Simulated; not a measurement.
# Short-range order in amorphous Li₃PS₄

Amorphous Li₃PS₄ at 1.57 g/cm³. 112 atoms were held at 1500 K for 1 ps with the machine-learned potential MACE-MP-0b2 and cooled to 300 K within 6.6 ps, a quench that leaves the atoms little time to order. After that cell and atoms were relaxed with RPBE, which took the density from 1.93 to 1.57 g/cm³. g(r) compares the number of pairs at each distance with that of a uniform spread of atoms; distances are smeared by 0.09 Å.

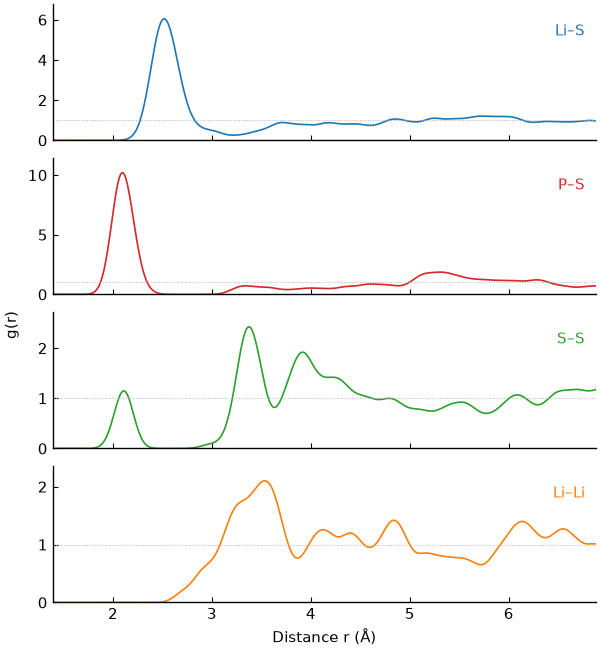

g(r) of Li–S peaks at 2.5 Å. Counted to 3.2 Å, a Li atom has 3.9 S neighbours on average, and 0.1 Å more makes that 4.0. The P–S bonds average 2.12 Å, with a spread of 0.06 Å, and no P–S pair lies between 2.32 and 3.23 Å, so neighbours can be counted without a choice of cutoff: 3.29 for each P atom on average. The curves end at 6.9 Å, half the width of the periodic box.

Values given without a source come from calculations.

Measured cost: 11 min on 4 threads of Arm Neoverse V1, shared host (cell relaxation, RPBE, Li3PS4, 112 atoms, k-mesh 1×1×1, cutoff 420 eV).
